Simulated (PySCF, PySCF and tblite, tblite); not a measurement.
**C₅HClN₂O₂: a path driven as rotation about a bond, and NMR exchange**

How fast is rotation about a bond in C₅HClN₂O₂ (`N#CC(=O)/C(Cl)=C(/O)C#N`), and when do the exchanging lines merge?

Computed with tblite 0.8.0 (tight binding) and PySCF 2.14.0 (DFT, with response routines of our own); each step states its level. Atoms count from 0 throughout.

## (1) The starting structure

11 atoms, charge 0, multiplicity 1; geometry from: force field or distance geometry start.

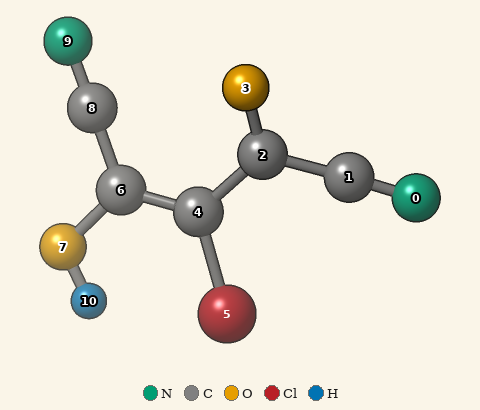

The starting geometry (nitrogen teal, carbon grey, oxygen amber, chlorine red, hydrogen blue), atoms numbered.

## (2) GFN2-xTB relaxation, start minimum

The job: settings as JSON, then the geometry in Å.

```
{"job": {"xc": "GFN2-xTB", "basis": "xTB", "kind": "relax"}, "charge": 0, "multiplicity": 1}
N     -3.203100    -0.844300    -1.568000
C     -2.348800    -0.284300    -1.035500
C     -1.221700     0.364300    -0.351400
O     -1.431000     1.459900     0.173700
C      0.122300    -0.277300    -0.338100
Cl     0.403600    -1.517600    -1.536800
C      1.115200     0.057800     0.502000
O      2.366100    -0.566500     0.457400
C      0.973400     1.029200     1.541700
N      0.870900     1.800900     2.408100
H      2.358700    -1.219200    -0.279100
```

The run is started by

```
> OMP_NUM_THREADS=1 python ens_run.py task.json out
```

This one command runs the whole study; its stages follow in the order run.

The log of the run:

```text
step      E/eV     max force
  0    -805.38348    2.613
  1    -805.32369    7.918
  2    -805.50576    2.271
  3    -805.53648    1.869
  4    -805.57848    0.778
  5    -805.58366    1.341
  6    -805.60039    0.552
  7    -805.60760    0.392
  8    -805.61093    0.188
  9    -805.61368    0.155
 10    -805.61819    0.280
 11    -805.62040    0.205
 12    -805.62211    0.157
 13    -805.62394    0.154
 14    -805.62637    0.176
 15    -805.62830    0.159
 16    -805.62928    0.084
 17    -805.62982    0.067
 18    -805.63038    0.088
 19    -805.63117    0.143
 20    -805.63201    0.138
 21    -805.63263    0.073
 22    -805.63307    0.054
 23    -805.63353    0.095
 24    -805.63418    0.136
 25    -805.63507    0.135
 26    -805.63612    0.127
 27    -805.63714    0.097
 28    -805.63801    0.108
 29    -805.63863    0.087
 30    -805.63913    0.071
 31    -805.63975    0.086
 32    -805.64069    0.100
 33    -805.64197    0.108
 34    -805.64336    0.096
 35    -805.64455    0.088
 36    -805.64564    0.094
 37    -805.64666    0.087
 38    -805.64717    0.196
 39    -805.64759    0.057
 40    -805.64783    0.046
 41    -805.64813    0.037
 42    -805.64832    0.040
 43    -805.64853    0.033
 44    -805.64867    0.044
 45    -805.64884    0.051
 46    -805.64907    0.053
 47    -805.64934    0.044
 48    -805.64955    0.034
 49    -805.64970    0.029
 50    -805.64981    0.034
 51    -805.64992    0.029
 52    -805.65002    0.029
 53    -805.65011    0.027
 54    -805.65022    0.028
 55    -805.65037    0.049
 56    -805.65053    0.043
 57    -805.65062    0.035
 58    -805.65066    0.014
 59    -805.65068    0.013
 60    -805.65070    0.018
 61    -805.65072    0.015
 62    -805.65073    0.011
 63    -805.65073    0.009
 64    -805.65073    0.011
 65    -805.65074    0.013
 66    -805.65074    0.005
 67    -805.65074    0.004
 68    -805.65074    0.004
 69    -805.65074    0.004
 70    -805.65074    0.002
```

Hardware: 1 thread of AMD EPYC 9R45, shared host.

Relaxing gained 0.267 eV and moved the atoms by 0.22 Å on average (rms).

## (3) Relaxed scan, rotation

The job: settings as JSON, then the geometry in Å.

```
{"job": {"xc": "GFN2-xTB", "basis": "xTB", "coordinate": [["t", [1, 2, 4, 5], 0.25], ["t", [1, 2, 4, 6], 0.25], ["t", [3, 2, 4, 5], 0.25], ["t", [3, 2, 4, 6], 0.25]], "kind": "drive"}, "charge": 0, "multiplicity": 1}
N     -3.016288    -0.684758    -1.839526
C     -2.235800    -0.253447    -1.123658
C     -1.257511     0.309445    -0.203140
O     -1.528079     1.213263     0.553858
C      0.056619    -0.323991    -0.291155
Cl     0.280498    -1.619925    -1.441018
C      1.114382     0.050562     0.484027
O      2.313175    -0.511203     0.422207
C      0.990194     1.104241     1.438382
N      0.975559     1.935885     2.223475
H      2.312676    -1.217402    -0.249416
```

The log of the run:

```text
point  coordinate     E/eV
  0     14.700     -805.63204
  1     29.500     -805.58028
  2     44.300     -805.50231
  3     59.300     -805.41558
  4     74.600     -805.34335
  5     90.000     -805.31008
  6    105.400     -805.32987
  7    120.700     -805.39228
  8    135.600     -805.46468
  9    150.400     -805.51860
 10    165.200     -805.54600
 11    180.000     -805.55226
```

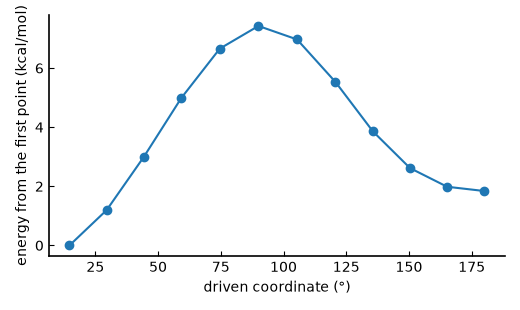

Energy along the scan.

## (4) Nudged elastic band, leg 1

The job, as its differences from that of step 3:

```diff
@@ -1,2 +1,2 @@
-{"job": {"xc": "GFN2-xTB", "basis": "xTB", "coordinate": [["t", [1, 2, 4, 5], 0.25], ["t", [1, 2, 4, 6], 0.25], ["t", [3, 2, 4, 5], 0.25], ["t", [3, 2, 4, 6], 0.25]], "kind": "drive"}, "charge": 0, "multiplicity": 1}
+{"job": {"xc": "GFN2-xTB", "basis": "xTB", "kind": "neb"}, "charge": 0, "multiplicity": 1}
 N     -3.016288    -0.684758    -1.839526
```

The log of the run:

```text
image   E - E0 / eV
  0       0.0000
  1       0.0721
  2       0.2431
  3       0.3421
  4       0.2343
  5       0.1200
  6       0.0972
```

Hardware: 1 thread of AMD EPYC 9R45, shared host.

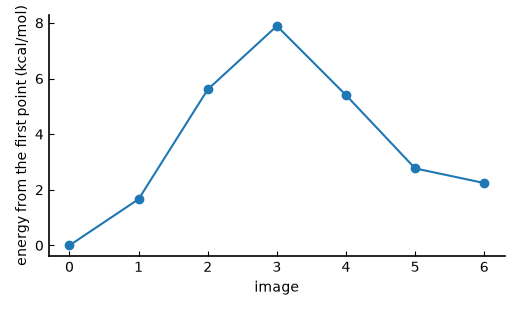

Energy along the band.

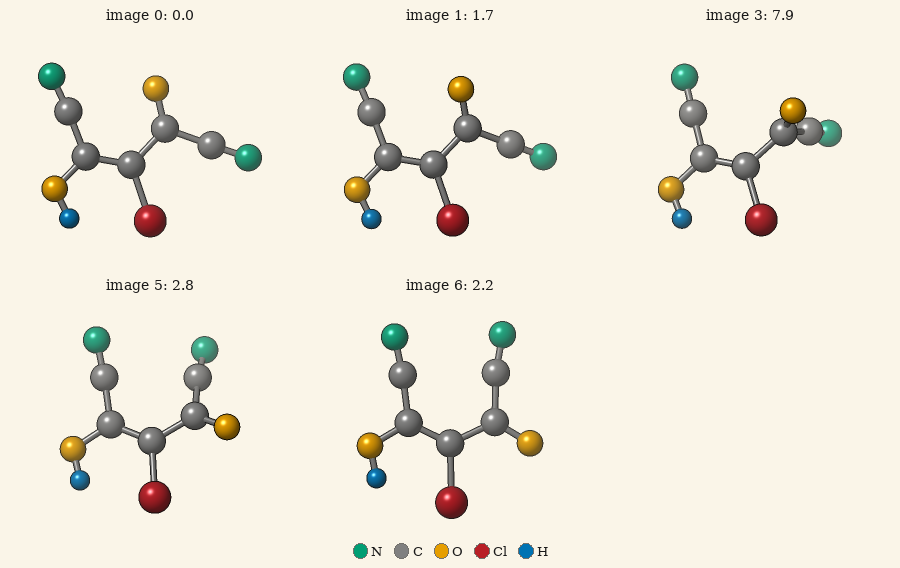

Images along the band, with energies in kcal/mol.

## (5) Saddle search, leg 1

The job: settings as JSON, then the geometry in Å.

```
{"job": {"xc": "GFN2-xTB", "basis": "xTB", "kind": "saddle"}, "charge": 0, "multiplicity": 1}
N     -2.938266    -0.979593    -0.031801
C     -2.136677    -0.223101    -0.338579
C     -1.061832     0.663069    -0.758903
O     -1.217117     1.760363    -1.209644
C      0.257899    -0.046916    -0.627356
Cl     0.735855    -0.864333    -2.088055
C      1.012017    -0.107038     0.486253
O      2.168934    -0.773135     0.599547
C      0.580210     0.604010     1.643495
N      0.228638     1.188508     2.561768
H      2.370339    -1.221834    -0.236724
```

The log of the run:

```text
step      E/eV     max force
  0    -805.30860   0.0274
  1    -805.31092   0.0802
  2    -805.31076   0.0182
  3    -805.31100   0.0304
  4    -805.31100   0.0030
lowest wavenumbers (cm-1): -57.1 74.9 78.5 103.2 150.2 197.9
```

Hardware: 1 thread of AMD EPYC 9R45, shared host.

Point group C1; 1 imaginary mode, 57i cm⁻¹, carried by O3, N0, Cl5, C1. Steps downhill from it reached both ends.

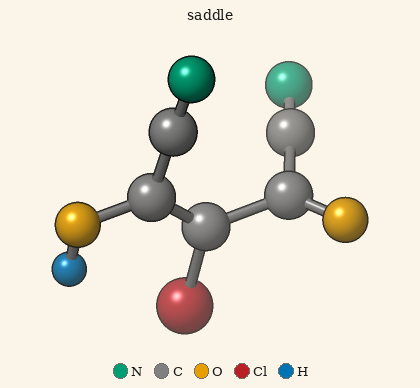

The saddle point.

## (6) Shieldings, start: revPBE/pcSseg-1

The job: settings as JSON, then the geometry in Å.

```
{"job": {"kind": "nmr", "xc": "revPBE", "basis": "pcSseg-1", "pop": false}, "charge": 0, "multiplicity": 1}
N     -3.016288    -0.684758    -1.839526
C     -2.235800    -0.253447    -1.123658
C     -1.257511     0.309445    -0.203140
O     -1.528079     1.213263     0.553858
C      0.056619    -0.323991    -0.291155
Cl     0.280498    -1.619925    -1.441018
C      1.114382     0.050562     0.484027
O      2.313175    -0.511203     0.422207
C      0.990194     1.104241     1.438382
N      0.975559     1.935885     2.223475
H      2.312676    -1.217402    -0.249416
```

The log of the run:

```text
coarse grid: 11976 points
cycle   1  E = -910.5937454576  dE =  1.859e+00  |g| = 1.142e+00  |ddm| = 3.810e+00
cycle   2  E = -907.3540103638  dE =  3.240e+00  |g| = 3.859e+00  |ddm| = 7.055e+00
cycle   3  E = -910.7798095303  dE = -3.426e+00  |g| = 5.470e-01  |ddm| = 6.421e+00
cycle   4  E = -910.8023055733  dE = -2.250e-02  |g| = 4.855e-01  |ddm| = 9.807e-01
cycle   5  E = -910.8366302415  dE = -3.432e-02  |g| = 2.670e-01  |ddm| = 5.330e-01
cycle   6  E = -910.8521347586  dE = -1.550e-02  |g| = 6.295e-02  |ddm| = 2.369e-01
cycle   7  E = -910.8530464040  dE = -9.116e-04  |g| = 2.097e-02  |ddm| = 6.967e-02
cycle   8  E = -910.8531028219  dE = -5.642e-05  |g| = 1.476e-02  |ddm| = 2.983e-02
cycle   9  E = -910.8531547103  dE = -5.189e-05  |g| = 4.036e-03  |ddm| = 1.688e-02
cycle  10  E = -910.8531578302  dE = -3.120e-06  |g| = 1.594e-03  |ddm| = 5.227e-03
final grid: 117560 points
cycle  11  E = -910.9470947323  dE =  2.646e-06  |g| = 2.089e-02  |ddm| = 5.328e-02
cycle  12  E = -910.9464317466  dE =  6.630e-04  |g| = 6.126e-02  |ddm| = 7.018e-02
cycle  13  E = -910.9471590825  dE = -7.273e-04  |g| = 8.474e-03  |ddm| = 5.996e-02
cycle  14  E = -910.9471732890  dE = -1.421e-05  |g| = 2.755e-03  |ddm| = 9.877e-03
cycle  15  E = -910.9471743671  dE = -1.078e-06  |g| = 1.390e-03  |ddm| = 3.321e-03
cycle  16  E = -910.9471748573  dE = -4.902e-07  |g| = 2.561e-04  |ddm| = 1.348e-03
cycle  17  E = -910.9471748673  dE = -1.008e-08  |g| = 1.588e-04  |ddm| = 2.840e-04
cycle  18  E = -910.9471748728  dE = -5.420e-09  |g| = 3.348e-05  |ddm| = 1.319e-04
cycle  19  E = -910.9471748729  dE = -1.901e-10  |g| = 1.604e-05  |ddm| = 3.515e-05
converged SCF energy = -910.9471748729

GIAO shielding tensors (ppm)
atom      isotropic    diamagn.    paramagn.     s11        s22        s33       span
  0 N      -53.614     339.233    -392.846   -212.435   -180.190    231.784    444.219
  1 C       70.185     262.248    -192.063    -41.272    -30.514    282.341    323.613
  2 C       24.779     240.761    -215.982    -69.677     65.917     78.099    147.776
  3 O     -266.007     399.075    -665.082   -755.593   -389.441    347.014   1102.608
  4 C       49.315     262.374    -213.058    -26.050     76.291     97.706    123.756
  5 Cl     729.299    1148.199    -418.900    557.369    756.672    873.855    316.486
  6 C       46.238     247.590    -201.352    -44.599     64.330    118.983    163.583
  7 O      156.273     382.298    -226.025     78.616    137.443    252.759    174.144
  8 C       69.909     258.769    -188.860    -37.956    -34.523    282.207    320.163
  9 N      -80.676     339.495    -420.171   -228.931   -223.675    210.579    439.511
 10 H       25.135      31.281      -6.146     16.722     27.397     31.286     14.564
```

Wall time 19 s (1 thread of AMD EPYC 9R45, shared host); peak memory 0.71 GiB.

In short: HOMO -7.26 eV, LUMO -4.48 eV; dipole 4.71 D.

## (7) Shieldings, saddle of leg 1: revPBE/pcSseg-1

The job: settings as JSON, then the geometry in Å.

```
{"job": {"kind": "nmr", "xc": "revPBE", "basis": "pcSseg-1", "pop": false}, "charge": 0, "multiplicity": 1}
N     -2.970127    -0.944182    -0.024258
C     -2.147649    -0.213572    -0.337805
C     -1.054017     0.653109    -0.749168
O     -1.186682     1.767546    -1.164348
C      0.258060    -0.074511    -0.633048
Cl     0.724765    -0.914975    -2.083766
C      1.023060    -0.104460     0.474088
O      2.192947    -0.745599     0.592428
C      0.566919     0.598591     1.626525
N      0.182145     1.164869     2.542820
H      2.410580    -1.186816    -0.243468
```

The log of the run:

```text
coarse grid: 11976 points
cycle   1  E = -910.5856108439  dE =  1.842e+00  |g| = 1.137e+00  |ddm| = 3.737e+00
cycle   2  E = -908.1466330707  dE =  2.439e+00  |g| = 3.583e+00  |ddm| = 5.213e+00
cycle   3  E = -910.8123291077  dE = -2.666e+00  |g| = 3.246e-01  |ddm| = 4.379e+00
cycle   4  E = -910.8172820418  dE = -4.953e-03  |g| = 2.940e-01  |ddm| = 5.568e-01
cycle   5  E = -910.8361816821  dE = -1.890e-02  |g| = 1.197e-01  |ddm| = 3.322e-01
cycle   6  E = -910.8390625865  dE = -2.881e-03  |g| = 4.503e-02  |ddm| = 1.348e-01
cycle   7  E = -910.8394320302  dE = -3.694e-04  |g| = 1.471e-02  |ddm| = 3.983e-02
cycle   8  E = -910.8394751328  dE = -4.310e-05  |g| = 6.565e-03  |ddm| = 1.568e-02
cycle   9  E = -910.8394830512  dE = -7.918e-06  |g| = 2.005e-03  |ddm| = 5.443e-03
final grid: 117560 points
cycle  10  E = -910.9343699098  dE =  4.740e-05  |g| = 2.627e-02  |ddm| = 4.801e-02
cycle  11  E = -910.9331784101  dE =  1.191e-03  |g| = 8.074e-02  |ddm| = 8.784e-02
cycle  12  E = -910.9344850270  dE = -1.307e-03  |g| = 8.794e-03  |ddm| = 7.164e-02
cycle  13  E = -910.9345010935  dE = -1.607e-05  |g| = 2.049e-03  |ddm| = 7.840e-03
cycle  14  E = -910.9345014664  dE = -3.729e-07  |g| = 1.399e-03  |ddm| = 2.061e-03
cycle  15  E = -910.9345018878  dE = -4.214e-07  |g| = 1.909e-04  |ddm| = 9.724e-04
cycle  16  E = -910.9345018951  dE = -7.293e-09  |g| = 8.349e-05  |ddm| = 2.577e-04
cycle  17  E = -910.9345018964  dE = -1.344e-09  |g| = 3.866e-05  |ddm| = 9.460e-05
cycle  18  E = -910.9345018967  dE = -3.133e-10  |g| = 1.235e-05  |ddm| = 3.454e-05
converged SCF energy = -910.9345018967

GIAO shielding tensors (ppm)
atom      isotropic    diamagn.    paramagn.     s11        s22        s33       span
  0 N      -55.779     338.456    -394.236   -229.675   -159.431    221.768    451.443
  1 C       68.435     263.033    -194.598    -41.749    -31.901    278.956    320.705
  2 C       17.496     243.532    -226.036    -85.233     48.743     88.979    174.211
  3 O     -389.468     394.415    -783.883  -1026.192   -491.959    349.749   1375.941
  4 C       58.312     262.528    -204.216    -17.694     75.587    117.043    134.737
  5 Cl     692.226    1147.210    -454.984    475.849    745.307    855.522    379.674
  6 C       52.172     247.830    -195.657    -38.541     79.116    115.942    154.483
  7 O      198.576     382.809    -184.234    139.156    188.308    268.263    129.107
  8 C       70.544     261.058    -190.515    -35.717    -33.878    281.226    316.943
  9 N      -70.373     340.395    -410.768   -235.151   -193.648    217.679    452.831
 10 H       26.389      31.432      -5.043     18.042     28.201     32.925     14.883
```

Run time: 23 s. Hardware: 1 thread of AMD EPYC 9R45, shared host; peak memory 0.68 GiB.

Key values: HOMO -6.97 eV, LUMO -4.47 eV; dipole 4.61 D.

Orbitals, density, ELF and potential are computed afterwards from the orbital file.

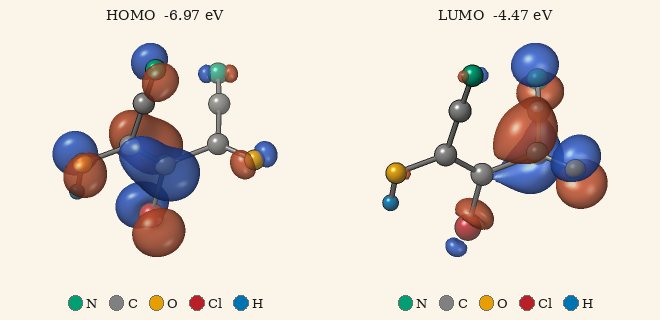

revPBE/pcSseg-1 orbitals near the gap, drawn at the value that encloses 70 % of each; the two colours are the two signs.

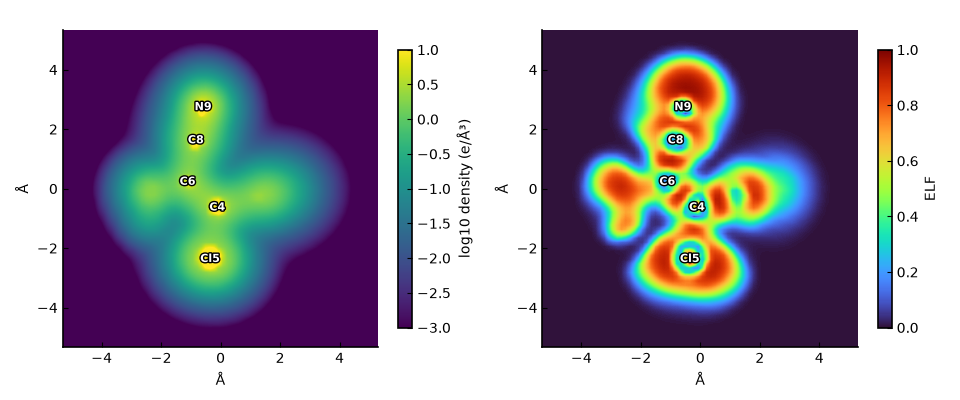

Density (left) and ELF (right) in a plane through or near 5 of the atoms.

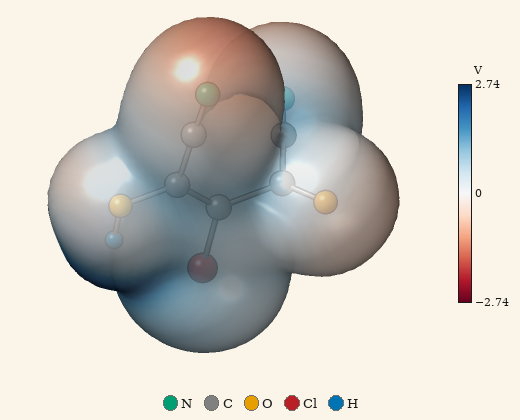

The potential that a unit positive charge feels on the 0.002 e/bohr³ surface, from -1.22 V near N9 to 2.74 V near H10.

## (8) Shieldings, end: revPBE/pcSseg-1

The job: settings as JSON, then the geometry in Å.

```
{"job": {"kind": "nmr", "xc": "revPBE", "basis": "pcSseg-1", "pop": false}, "charge": 0, "multiplicity": 1}
N     -2.766764     0.592182     0.912872
C     -1.955902     0.449602     0.118840
C     -1.079906     0.307532    -1.035584
O     -1.524758     0.471558    -2.148908
C      0.315966    -0.037529    -0.771694
Cl     1.297982    -0.211260    -2.204940
C      0.921134    -0.232764     0.434108
O      2.205862    -0.546808     0.557919
C      0.237182    -0.116089     1.678863
N     -0.226217    -0.042549     2.722285
H      2.612550    -0.609598    -0.327067
```

The log of the run:

```text
coarse grid: 11976 points
cycle   1  E = -910.5811149700  dE =  1.869e+00  |g| = 1.163e+00  |ddm| = 3.825e+00
cycle   2  E = -906.2044974444  dE =  4.377e+00  |g| = 3.961e+00  |ddm| = 5.374e+00
cycle   3  E = -910.4335246273  dE = -4.229e+00  |g| = 1.238e+00  |ddm| = 4.713e+00
cycle   4  E = -910.8285480572  dE = -3.950e-01  |g| = 3.087e-01  |ddm| = 1.503e+00
cycle   5  E = -910.8252403963  dE =  3.308e-03  |g| = 3.280e-01  |ddm| = 5.282e-01
cycle   6  E = -910.8484374442  dE = -2.320e-02  |g| = 1.070e-01  |ddm| = 3.186e-01
cycle   7  E = -910.8506355197  dE = -2.198e-03  |g| = 4.028e-02  |ddm| = 1.014e-01
cycle   8  E = -910.8509680595  dE = -3.325e-04  |g| = 1.334e-02  |ddm| = 4.524e-02
cycle   9  E = -910.8510062081  dE = -3.815e-05  |g| = 4.673e-03  |ddm| = 1.487e-02
cycle  10  E = -910.8510099746  dE = -3.767e-06  |g| = 2.277e-03  |ddm| = 4.610e-03
final grid: 117560 points
cycle  11  E = -910.9449284417  dE =  3.740e-05  |g| = 2.541e-02  |ddm| = 5.522e-02
cycle  12  E = -910.9438007647  dE =  1.128e-03  |g| = 7.810e-02  |ddm| = 9.226e-02
cycle  13  E = -910.9450287673  dE = -1.228e-03  |g| = 1.020e-02  |ddm| = 7.661e-02
cycle  14  E = -910.9450494897  dE = -2.072e-05  |g| = 3.372e-03  |ddm| = 1.136e-02
cycle  15  E = -910.9450516677  dE = -2.178e-06  |g| = 1.377e-03  |ddm| = 3.714e-03
cycle  16  E = -910.9450521080  dE = -4.403e-07  |g| = 2.864e-04  |ddm| = 1.176e-03
cycle  17  E = -910.9450521201  dE = -1.208e-08  |g| = 1.589e-04  |ddm| = 3.231e-04
cycle  18  E = -910.9450521264  dE = -6.375e-09  |g| = 2.009e-05  |ddm| = 1.662e-04
cycle  19  E = -910.9450521265  dE = -6.321e-11  |g| = 1.190e-05  |ddm| = 2.601e-05
converged SCF energy = -910.9450521265

GIAO shielding tensors (ppm)
atom      isotropic    diamagn.    paramagn.     s11        s22        s33       span
  0 N      -61.383     338.817    -400.200   -214.851   -208.684    239.387    454.238
  1 C       69.840     264.790    -194.950    -44.258    -29.674    283.450    327.708
  2 C       27.836     240.061    -212.225    -69.198     64.593     88.114    157.312
  3 O     -331.564     391.948    -723.511   -928.381   -416.020    349.710   1278.091
  4 C       45.104     258.704    -213.600     -5.987     52.654     88.646     94.632
  5 Cl     746.106    1146.812    -400.705    517.687    843.749    876.883    359.196
  6 C       41.142     246.061    -204.920    -44.171     52.464    115.131    159.302
  7 O      146.872     382.206    -235.334     84.865    115.845    239.907    155.042
  8 C       71.293     261.470    -190.176    -35.921    -32.938    282.739    318.660
  9 N      -91.950     340.022    -431.972   -260.240   -222.326    206.716    466.956
 10 H       24.883      31.133      -6.250     15.945     26.723     31.982     16.038
```

Wall time 20 s (1 thread of AMD EPYC 9R45, shared host); peak memory 0.72 GiB.

This run: HOMO -7.35 eV, LUMO -4.39 eV; dipole 5.21 D.

(Part 1 of 2 ends here.)
